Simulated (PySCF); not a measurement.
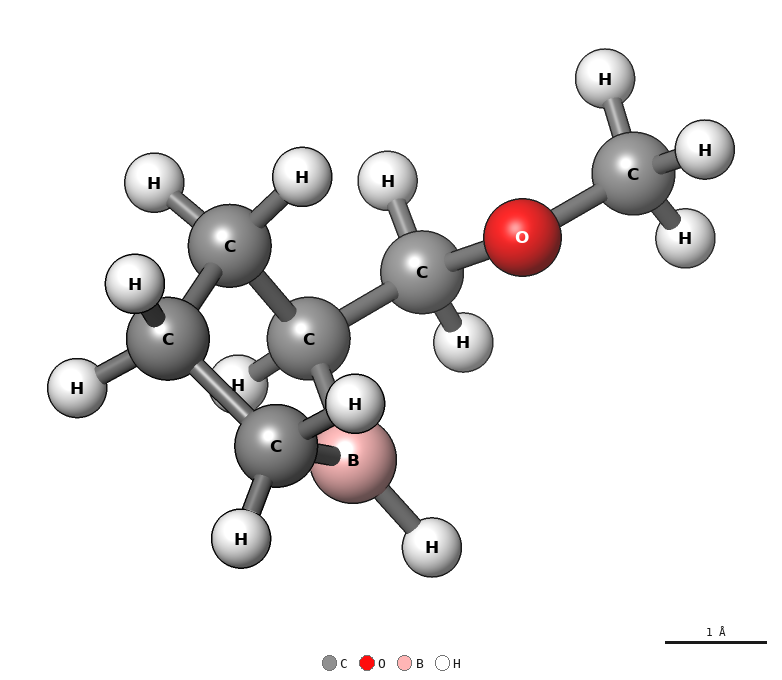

A ball-and-stick model of a molecule. Every bond is drawn as one stick, whatever its order.

> Count the atoms of each element.

C₆H₁₃BO, 21 atoms: 6 carbon, 13 hydrogen, 1 boron and 1 oxygen.

> What is the point group of this geometry?

C1.

> Describe its rings.

Independent rings (smallest set): 1 of 5 members.

> Write the SMILES.

COC[C@H]1BCCC1

> Count the bonded pairs by element.

12 C–H, 4 C–C, 2 C–O, 2 C–B, 1 B–H.

The parts below concern this one geometry. Atoms keep their numbers from picture to picture. Computed geometry: PBE0-D3(BJ)/def2-SVP optimisation. No frequency run is at hand to confirm it as a minimum.

## Excitation

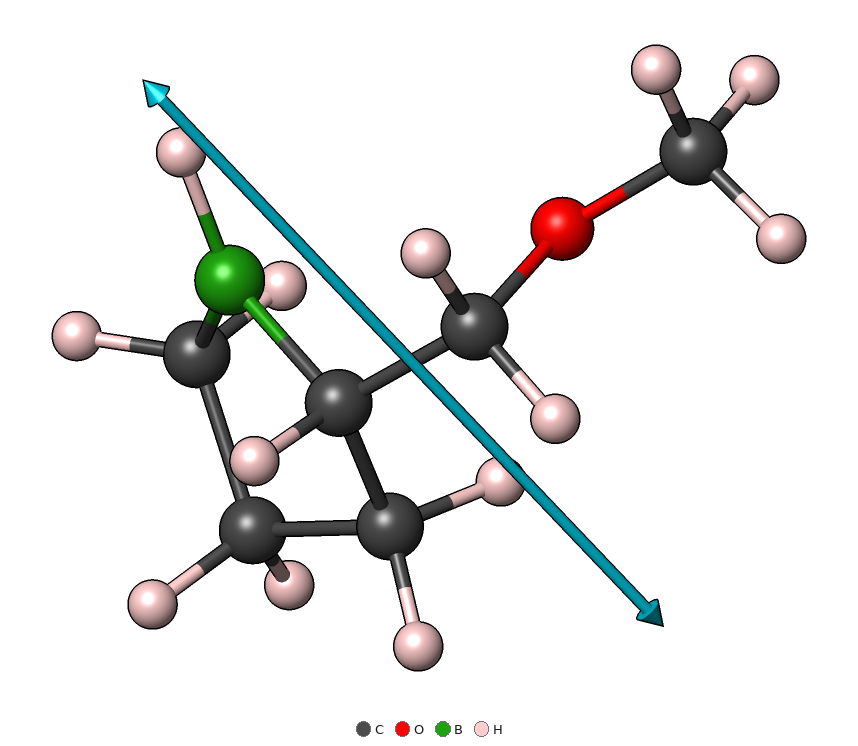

The double arrow shows the direction of the transition dipole to excited singlet state 4 (its length means nothing). No frequency run is at hand to confirm it as a minimum. Properties computed with TDDFT ωB97X-D/def2-SVPD, vertical, gas phase, core orbitals frozen in the response (PySCF 2.14.0).

> Where does the transition lie, and how strong is it?

7.43 eV (167 nm), oscillator strength 0.037, of mixed character, with the largest part HOMO → LUMO+1 (weight 0.47); transition dipole 1.15 D.

## NMR shielding

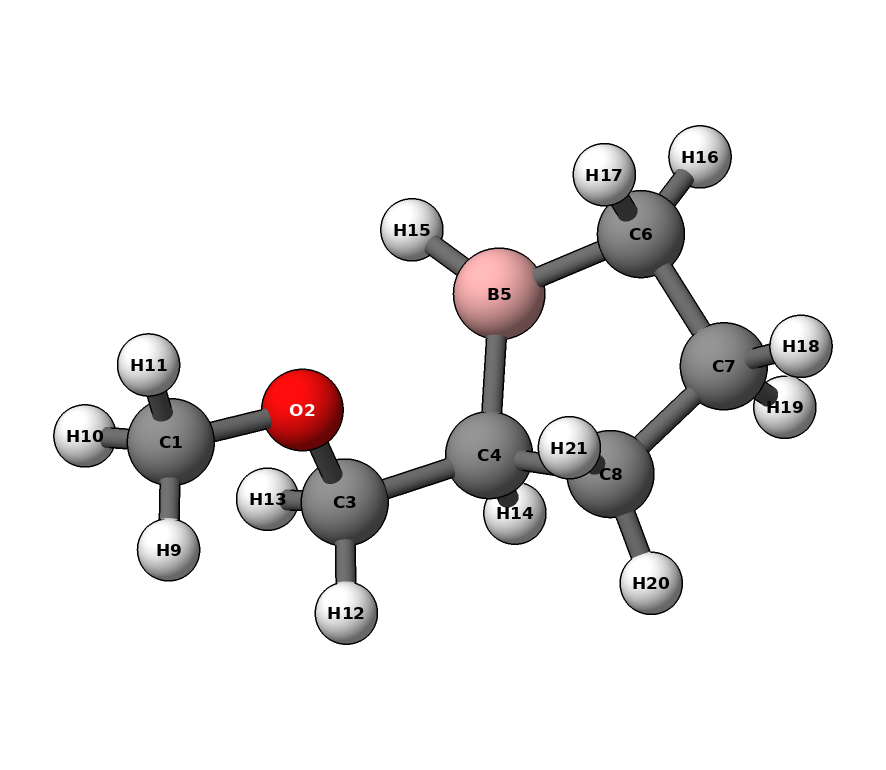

No frequency run is at hand to confirm it as a minimum. Properties computed with GIAO PBE0/pcSseg-1 NMR shielding, non-relativistic, IEF-PCM chloroform (PySCF 2.14.0). Principal shieldings σ11 ≤ σ22 ≤ σ33, span Ω = σ33 − σ11, skew κ = 3(σiso − σ22)/Ω.

Give the shielding tensors of the O atoms.

| atom | σ11 | σ22 | σ33 | σiso | Ω | κ |
| --- | --- | --- | --- | --- | --- | --- |
| O2 | 266.1 | 317.0 | 341.4 | 308.2 | 75.3 | −0.35 |

Shieldings and span in ppm.

## Quadrupole coupling

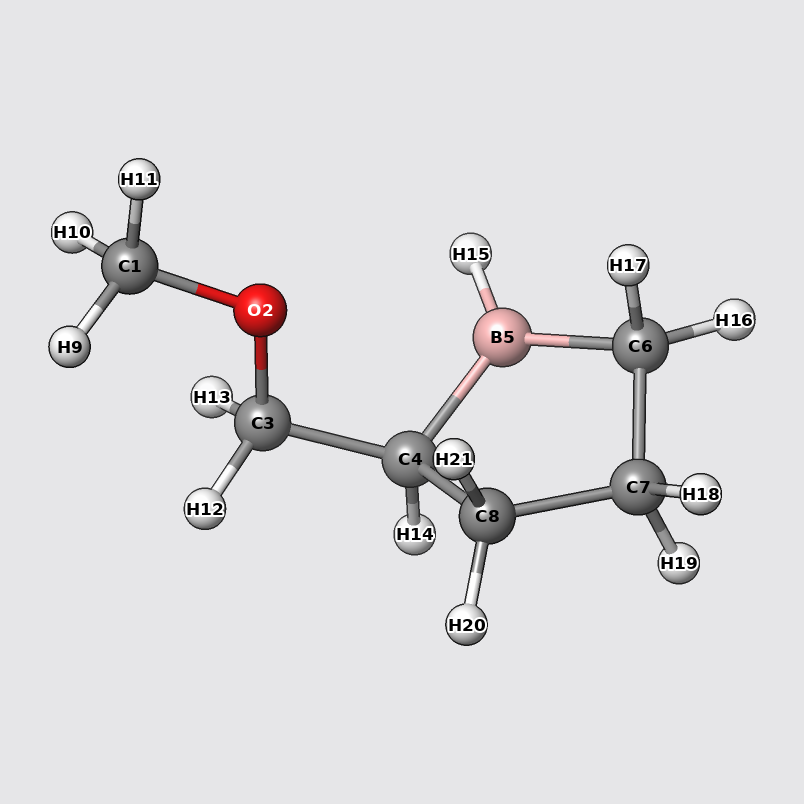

No frequency run is at hand to confirm it as a minimum. Electric field gradients from the ground-state density, PBE0/pcSseg-1 in chloroform (IEF-PCM) (PySCF 2.14.0), non-relativistic apart from any core potentials.

Give the largest field-gradient component, the quadrupole coupling constant and the asymmetry for 17O at O2 (Q = −25.6 mb), 11B at B5 (Q = 40.59 mb).

```tsv
atom	V_zz (a.u.)	e²qQ/h (MHz)	η
O2	−1.971	11.86	0.97
B5	0.609	5.81	0.05
```

## Core levels

No frequency run is at hand to confirm it as a minimum. Properties computed with delta-SCF UKS SCAN, pcX-2 on the ionised atom, pcseg-1 elsewhere, spin-free X2C (PySCF 2.14.0).

Give the core-electron binding energies (to vacuum) of C1 1s, O2 1s, C3 1s, C4 1s, B5 1s, C6 1s, C7 1s, C8 1s.

| atom | level | binding energy (eV) |
| --- | --- | --- |
| C1 | 1s | 292.1 |
| O2 | 1s | 538.2 |
| C3 | 1s | 291.8 |
| C4 | 1s | 289.8 |
| B5 | 1s | 195.3 |
| C6 | 1s | 289.8 |
| C7 | 1s | 290.2 |
| C8 | 1s | 290.1 |

Timing: 4 timed runs behind this (inputs of 21 atoms) took 73 s to 14 min of wall time each, on one thread of Arm Neoverse N1. For example: PBE0/pcSseg-1 NMR shielding, 73 s; PBE0-D3(BJ)/def2-SVP geometry optimisation, 2.1 min; TDDFT wB97X-D/def2-SVPD, 14 min. Each time covers all that its run computed. The hosts were shared with other jobs, which can slow a run.
